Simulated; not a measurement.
**Run report: SiH5SClO, nudged elastic band**

System: SiH5SClO.
Method: RKS PBE0/def2-SVP.

One setting was made poor on purpose. It belongs to a series of runs on one base structure; here: band between the two ends. Figures and captions count atoms from 1; the log counts them from 0 in places.

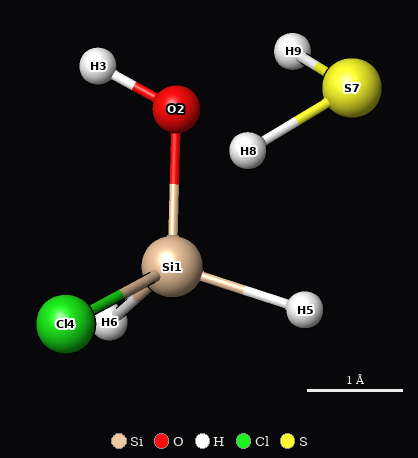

Fig. 1: The input geometry (ball-and-stick view, seen at an oblique angle; atoms are numbered from 1 in the order of the input). Bond lengths as drawn: Cl–Si 2.07 Å, H–O 0.96 Å, H–S 1.35 Å, H–Si 1.48 to 1.49 Å and O–Si 1.66 Å.

Input:
```yaml
crystal:
  periodic: [false, false, false]
  atoms:
    - { symbol: Si, position_ang: [-0.233167, -0.223771, -0.050272] }
    - { symbol: O, position_ang: [-0.449429, -0.052268, 1.586701] }
    - { symbol: H, position_ang: [-0.381711, -0.846728, 2.12649] }
    - { symbol: Cl, position_ang: [1.725059, -0.759889, -0.466946] }
    - { symbol: H, position_ang: [-0.51926, 1.09319, -0.656925] }
    - { symbol: H, position_ang: [-1.087379, -1.315109, -0.591573] }
    - { symbol: S, position_ang: [1.68554, 2.726158, 1.69345] }
    - { symbol: H, position_ang: [2.508638, 1.78824, 1.17919] }
    - { symbol: H, position_ang: [0.808809, 1.784976, 2.110086] }
basis:
  gaussian: { orbitals: def2-SVP }
hamiltonian:
  xc: pbe0
neb:
  order_check: false
  images: 2
  f_tol: 0.05
  max_iterations: 60
  climbing: true
  final_atoms:
    - { symbol: Si, position_ang: [0.61080609, 0.22129781, -0.21522388] }
    - { symbol: O, position_ang: [-0.77517095, 0.0661218, 2.35243241] }
    - { symbol: H, position_ang: [-1.54405166, 0.64745319, 2.35197547] }
    - { symbol: Cl, position_ang: [1.53151225, 0.09260241, -2.07459115] }
    - { symbol: H, position_ang: [-0.78669419, 0.65268854, -0.4478036] }
    - { symbol: H, position_ang: [0.78641476, -1.10451496, 0.41825938] }
    - { symbol: S, position_ang: [1.54588201, 1.79729085, 0.92355684] }
    - { symbol: H, position_ang: [2.73447589, 1.16415008, 1.03394318] }
    - { symbol: H, position_ang: [-0.0460742, 0.65770928, 2.58765235] }
  initial_path:
    images:
      - { positions_ang: [[-0.233167, -0.223771, -0.050272], [-0.449429, -0.052268, 1.586701], [-0.381711, -0.846728, 2.12649], [1.725059, -0.759889, -0.466946], [-0.51926, 1.09319, -0.656925], [-1.087379, -1.315109, -0.591573], [1.68554, 2.726158, 1.69345], [2.508638, 1.78824, 1.17919], [0.808809, 1.784976, 2.110086]] }
      - { positions_ang: [[-0.08142902, -0.07640545, -0.01346148], [-0.15622913, -0.00214546, 1.88541886], [-0.74324849, -0.44239488, 2.29109402], [1.91116692, -0.28161188, -0.62223744], [-0.62235794, 1.15962619, -0.55079953], [-0.83612566, -1.23136008, -0.5090039], [1.43698563, 2.19706125, 1.07042087], [2.42370167, 1.59012233, 1.42538877], [0.72463601, 1.28190699, 1.95338083]] }
      - { positions_ang: [[0.19989535, 0.07195082, -0.06844544], [-0.26480978, 0.0373178, 2.14066266], [-1.13069538, 0.05566552, 2.36625585], [1.84665134, 0.00255192, -1.15811916], [-0.71150267, 1.01279237, -0.4810924], [-0.21152774, -1.16116207, -0.17239311], [1.39043297, 1.88743886, 0.81378982], [2.49898097, 1.38209236, 1.37697317], [0.43967495, 0.90615142, 2.11256961]] }
      - { positions_ang: [[0.61080609, 0.22129781, -0.21522388], [-0.77517095, 0.0661218, 2.35243241], [-1.54405166, 0.64745319, 2.35197547], [1.53151225, 0.09260241, -2.07459115], [-0.78669419, 0.65268854, -0.4478036], [0.78641476, -1.10451496, 0.41825938], [1.54588201, 1.79729085, 0.92355684], [2.73447589, 1.16415008, 1.03394318], [-0.0460742, 0.65770928, 2.58765235]] }
```

Run as:
```bash
dft run input.yaml --threads 2 --pin off --max-ram 3072MiB --backend cpu --events-out ev --progress --plain --runs-dir out
```

What the program printed:
```
Engine: dft, aarch64-unknown-linux-gnu
Functional definition: PBE0
  parameter a = 0.25
  parameter kappa = 0.804
  parameter beta = 0.06672455060314922
  exchange = (1 - a)*pbe_x(kappa = kappa, mu = beta*pi^2/3) + a*exact_x
  correlation = pbe_c(beta = beta)
934 factors; integrals over basis functions are off by at most 4.2e-4 eV
mean field evaluation 1: about -33338.1135 eV, gradient 4.4e1 eV
mean field evaluation 2: about -33332.3488 eV, gradient 7.1e1 eV
mean field evaluation 4: about -33341.5574 eV, gradient 1.5e0 eV
mean field evaluation 8: about -33341.5631 eV, gradient 8.0e-2 eV
mean field -33341.56308611 eV, -1225.2798436915 hartree, gradient 2.3e-5 eV, S^2 0.000000; 0 other end points of the search recorded, 0 dependent functions left out
the calculation of the forces begins
reference -33341.56310966 eV, -1225.2798445567 hartree; 30, 30 occupied and 63, 63 virtual orbitals, 934 factors
937 factors; integrals over basis functions are off by at most 1.3e-3 eV
mean field evaluation 16: about -33337.8671 eV, gradient 4.4e1 eV
mean field -33341.30713675 eV, -1225.2704377260 hartree, gradient 4.0e-5 eV, S^2 0.000000; 0 other end points of the search recorded, 0 dependent functions left out
the calculation of the forces begins
reference -33341.30716041 eV, -1225.2704385954 hartree; 30, 30 occupied and 63, 63 virtual orbitals, 937 factors
NEB end point (image 0): max|allowed force component| = 1.179e-2 eV/Å (the criterion of neb.relax_end_points is 1.000e-2)
NEB end point (image 3): max|allowed force component| = 1.630e-2 eV/Å (the criterion of neb.relax_end_points is 1.000e-2)
935 factors; integrals over basis functions are off by at most 9.6e-4 eV
mean field evaluation 32: about -33339.1802 eV, gradient 7.2e0 eV
mean field -33339.31840064 eV, -1225.1973530219 hartree, gradient 4.7e-5 eV, S^2 0.000000; 0 other end points of the search recorded, 0 dependent functions left out
the calculation of the forces begins
reference -33339.31842379 eV, -1225.1973538727 hartree; 30, 30 occupied and 63, 63 virtual orbitals, 935 factors
937 factors; integrals over basis functions are off by at most 1.1e-3 eV
mean field -33338.49463510 eV, -1225.1670801967 hartree, gradient 1.7e-5 eV, S^2 0.000000; 0 other end points of the search recorded, 0 dependent functions left out
the calculation of the forces begins
reference -33338.49465816 eV, -1225.1670810439 hartree; 30, 30 occupied and 63, 63 virtual orbitals, 937 factors
NEB iter   1: max|band force component| = 7.977e0 eV/Å  barrier→ = 3.0685 eV  barrier← = 2.8125 eV  Δτ_max = 0.2000 Å  (96 SCF iters)
these checks for a lower state are left out or cut short: starts, cluster_reference, orbital_swaps, neighbouring_geometries, increment
935 factors; integrals over basis functions are off by at most 9.5e-4 eV
mean field evaluation 64: about -33340.7125 eV, gradient 2.6e-2 eV
mean field -33340.71253241 eV, -1225.2485864196 hartree, gradient 4.7e-5 eV, S^2 0.000000; 0 other end points of the search recorded, 0 dependent functions left out
the calculation of the forces begins
reference -33340.71255553 eV, -1225.2485872692 hartree; 30, 30 occupied and 63, 63 virtual orbitals, 935 factors
these checks for a lower state are left out or cut short: starts, cluster_reference, orbital_swaps, neighbouring_geometries, increment
937 factors; integrals over basis functions are off by at most 1.2e-3 eV
mean field -33340.19906769 eV, -1225.2297169390 hartree, gradient 9.0e-5 eV, S^2 0.000000; 0 other end points of the search recorded, 0 dependent functions left out
the calculation of the forces begins
reference -33340.19909062 eV, -1225.2297177817 hartree; 30, 30 occupied and 63, 63 virtual orbitals, 937 factors
NEB iter   2: max|band force component| = 2.118e0 eV/Å  barrier→ = 1.3640 eV  barrier← = 1.1081 eV  Δτ_max = 0.1985 Å  (56 SCF iters)
[... from here on the SCF iterations and repeated set-up lines of each step are left out, up to the last step ...]
NEB iter   3: max|band force component| = 9.041e-1 eV/Å  barrier→ = 0.9098 eV  barrier← = 0.6538 eV  Δτ_max = 0.1982 Å  (53 SCF iters)
NEB iter   4: max|band force component| = 5.377e-1 eV/Å  barrier→ = 0.8097 eV  barrier← = 0.5538 eV  Δτ_max = 0.0949 Å  (52 SCF iters)
NEB iter   5: max|band force component| = 3.758e-1 eV/Å  barrier→ = 0.7895 eV  barrier← = 0.5336 eV  CI = image 2  Δτ_max = 0.1998 Å  (46 SCF iters)
NEB iter   6: max|band force component| = 9.289e-1 eV/Å  barrier→ = 1.0026 eV  barrier← = 0.7466 eV  CI = image 2  Δτ_max = 0.1001 Å  (50 SCF iters)
NEB iter   7: max|band force component| = 7.536e-1 eV/Å  barrier→ = 1.1012 eV  barrier← = 0.8453 eV  CI = image 2  Δτ_max = 0.1945 Å  (50 SCF iters)
NEB iter   8: max|band force component| = 8.266e-1 eV/Å  barrier→ = 1.3213 eV  barrier← = 1.0654 eV  CI = image 2  Δτ_max = 0.1953 Å  (54 SCF iters)
NEB iter   9: max|band force component| = 1.073e0 eV/Å  barrier→ = 1.3787 eV  barrier← = 1.1228 eV  CI = image 2  Δτ_max = 0.0714 Å  (51 SCF iters)
NEB iter  10: max|band force component| = 4.293e-1 eV/Å  barrier→ = 1.3320 eV  barrier← = 1.0761 eV  CI = image 2  Δτ_max = 0.0880 Å  (47 SCF iters)
NEB iter  11: max|band force component| = 2.142e-1 eV/Å  barrier→ = 1.3129 eV  barrier← = 1.0570 eV  CI = image 2  Δτ_max = 0.0798 Å  (47 SCF iters)
NEB iter  12: max|band force component| = 1.904e-1 eV/Å  barrier→ = 1.3112 eV  barrier← = 1.0553 eV  CI = image 2  Δτ_max = 0.0514 Å  (46 SCF iters)
NEB iter  13: max|band force component| = 1.557e-1 eV/Å  barrier→ = 1.3026 eV  barrier← = 1.0466 eV  CI = image 2  Δτ_max = 0.0384 Å  (47 SCF iters)
NEB iter  14: max|band force component| = 1.543e-1 eV/Å  barrier→ = 1.2993 eV  barrier← = 1.0433 eV  CI = image 2  Δτ_max = 0.0551 Å  (47 SCF iters)
NEB iter  15: max|band force component| = 5.075e-2 eV/Å  barrier→ = 1.2980 eV  barrier← = 1.0421 eV  CI = image 2  Δτ_max = 0.0126 Å  (46 SCF iters)
NEB iter  16: max|band force component| = 3.142e-2 eV/Å  barrier→ = 1.2981 eV  barrier← = 1.0421 eV  CI = image 2  Δτ_max = 0.0089 Å  (45 SCF iters)
these checks for a lower state are left out or cut short: starts, cluster_reference, orbital_swaps, neighbouring_geometries, increment
937 factors; integrals over basis functions are off by at most 9.4e-4 eV
mean field -33340.26533255 eV, -1225.2321521277 hartree, gradient 7.2e-5 eV, S^2 0.000000; 0 other end points of the search recorded, 0 dependent functions left out
the calculation of the forces begins
reference -33340.26535580 eV, -1225.2321529822 hartree; 30, 30 occupied and 63, 63 virtual orbitals, 937 factors
934 factors; integrals over basis functions are off by at most 6.2e-4 eV
mean field -33341.34222691 eV, -1225.2717272654 hartree, gradient 9.8e-6 eV, S^2 0.000000; 1 other end points of the search recorded, 0 dependent functions left out
the calculation of the forces begins
reference -33341.34225065 eV, -1225.2717281379 hartree; 30, 30 occupied and 63, 63 virtual orbitals, 934 factors
937 factors; integrals over basis functions are off by at most 9.4e-4 eV
mean field evaluation 256: about -33337.8312 eV, gradient 3.7e1 eV
mean field -33340.26533255 eV, -1225.2321521277 hartree, gradient 7.2e-5 eV, S^2 0.000000; 1 other end points of the search recorded, 0 dependent functions left out
the calculation of the forces begins
reference -33340.26535580 eV, -1225.2321529822 hartree; 30, 30 occupied and 63, 63 virtual orbitals, 937 factors
NEB iter  17: max|band force component| = 2.694e-2 eV/Å  barrier→ = 1.2978 eV  barrier← = 1.0418 eV  CI = image 2  Δτ_max = 0.0000 Å  (74 SCF iters)
```

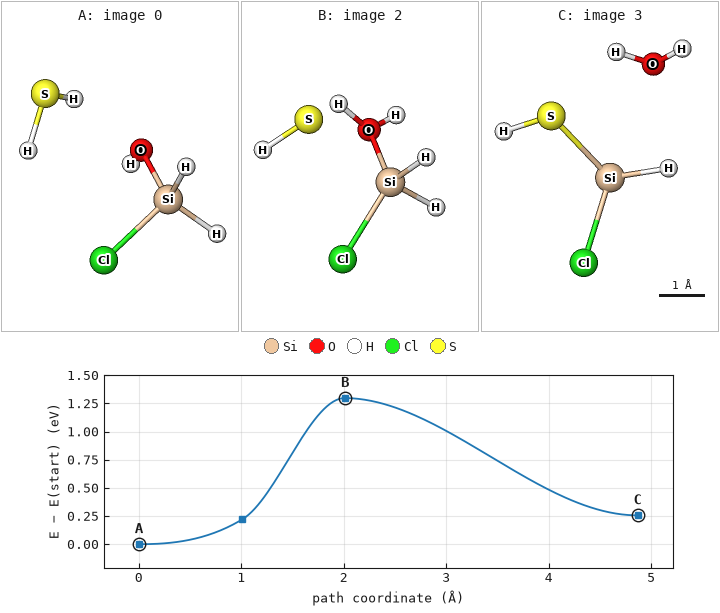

Fig. 2: Images of the last band (counted from 0; ball-and-stick, seen at a tilt) above the energy along the path; the line is a cubic interpolation that uses the forces. The highest image is number 2, 1.298 eV above the start and 1.042 eV above the end (the climbing image); the end lies 0.256 eV above the start. The path is 4.87 Å long. The band converged in 17 iterations.

```
Total energy: -33340.26535580 eV, -1225.2321529822 hartree
Atom 0 at     0.144275     0.183667     0.025435 Å, force     0.008994    -0.001121    -0.018278 eV/Å
Atom 1 at    -0.032452     0.032247     1.850205 Å, force    -0.021018    -0.018888    -0.023263 eV/Å
Atom 2 at    -0.788098    -0.398310     2.281271 Å, force     0.006616     0.010124     0.027196 eV/Å
Atom 3 at     1.877828    -0.436767    -0.945388 Å, force    -0.007376     0.000665    -0.002096 eV/Å
Atom 4 at    -0.727146     1.201275    -0.621900 Å, force     0.009364    -0.002086    -0.000048 eV/Å
Atom 5 at    -0.644774    -1.088653    -0.138224 Å, force     0.005395     0.002335     0.006324 eV/Å
Atom 6 at     1.318154     2.141707     1.067550 Å, force     0.000754     0.005850     0.012196 eV/Å
Atom 7 at     2.498750     1.537969     1.327119 Å, force    -0.000146     0.001421    -0.005690 eV/Å
Atom 8 at     0.410562     1.021666     2.084133 Å, force    -0.002582     0.001700     0.003659 eV/Å
Dipole moment:    -0.461986    -0.285794     0.627866 e Å
this run last wrote the band of iteration 17 to [file]; this run last wrote the band within `neb.f_tol` of iteration 16 to [file]
```

The last band as extended XYZ (Å, eV, eV/Å):
```
9
Properties=species:S:1:pos:R:3:forces:R:3 image=0 energy=-33341.56309
Si   -0.2332   -0.2238   -0.0503    0.0036   0.0074  -0.0027
O    -0.4494   -0.0523    1.5867    0.0008  -0.0118  -0.0032
H    -0.3817   -0.8467    2.1265   -0.0020   0.0075   0.0045
Cl    1.7251   -0.7599   -0.4669   -0.0031  -0.0015  -0.0017
H    -0.5193    1.0932   -0.6569   -0.0027  -0.0008  -0.0015
H    -1.0874   -1.3151   -0.5916    0.0022  -0.0013   0.0022
S     1.6855    2.7262    1.6934    0.0010  -0.0062   0.0019
H     2.5086    1.7882    1.1792   -0.0021   0.0031   0.0019
H     0.8088    1.7850    2.1101    0.0021   0.0036  -0.0015
9
Properties=species:S:1:pos:R:3:forces:R:3 image=1 energy=-33341.34223
Si   -0.0769   -0.0879    0.0193   -0.1509  -0.1615   0.0095
O    -0.1285   -0.0552    1.6977   -0.0432  -0.0687  -0.1012
H    -0.7757   -0.6255    2.1239    0.0333  -0.1574  -0.0830
Cl    1.8110   -0.4795   -0.7245   -0.0523  -0.0110   0.1265
H    -0.6169    1.1477   -0.5928    0.0511  -0.0331   0.0202
H    -0.8847   -1.2726   -0.3529   -0.1623  -0.1185  -0.1258
S     1.4788    2.4340    1.3513    0.0926   0.1933   0.1818
H     2.5314    1.5904    1.3571    0.0227   0.0432  -0.0049
H     0.7185    1.5434    2.0511    0.2092   0.3136  -0.0230
9
Properties=species:S:1:pos:R:3:forces:R:3 image=2 energy=-33340.26533
Si    0.1443    0.1837    0.0254    0.0090  -0.0011  -0.0183
O    -0.0325    0.0322    1.8502   -0.0210  -0.0189  -0.0233
H    -0.7881   -0.3983    2.2813    0.0066   0.0101   0.0272
Cl    1.8778   -0.4368   -0.9454   -0.0074   0.0007  -0.0021
H    -0.7271    1.2013   -0.6219    0.0094  -0.0021   0.0000
H    -0.6448   -1.0887   -0.1382    0.0054   0.0023   0.0063
S     1.3182    2.1417    1.0675    0.0008   0.0059   0.0122
H     2.4987    1.5380    1.3271   -0.0001   0.0014  -0.0057
H     0.4106    1.0217    2.0841   -0.0026   0.0017   0.0037
9
Properties=species:S:1:pos:R:3:forces:R:3 image=3 energy=-33341.30714
Si    0.6108    0.2213   -0.2152    0.0019   0.0023   0.0023
O    -0.7752    0.0661    2.3524    0.0112   0.0163   0.0067
H    -1.5441    0.6475    2.3520   -0.0027  -0.0029  -0.0014
Cl    1.5315    0.0926   -2.0746    0.0002  -0.0007  -0.0004
H    -0.7867    0.6527   -0.4478    0.0016  -0.0004  -0.0002
H     0.7864   -1.1045    0.4183   -0.0011  -0.0016  -0.0018
S     1.5459    1.7973    0.9236   -0.0072   0.0033   0.0000
H     2.7345    1.1642    1.0339    0.0038  -0.0032  -0.0005
H    -0.0461    0.6577    2.5877   -0.0078  -0.0131  -0.0048
```

Results in brief:

- outcome: converged
- highest image above the start: 1.298 eV
- highest image above the end: 1.042 eV
- hardware: 2 threads of Arm Neoverse V2, 24 GiB of memory available, shared host
- wall time: 73 s (CPU time 2.4 min)
- peak memory: 0.19 GiB

Notes:

A deliberately poor setting: few images. Whether the highest image is a saddle point, and of what order, was not checked.
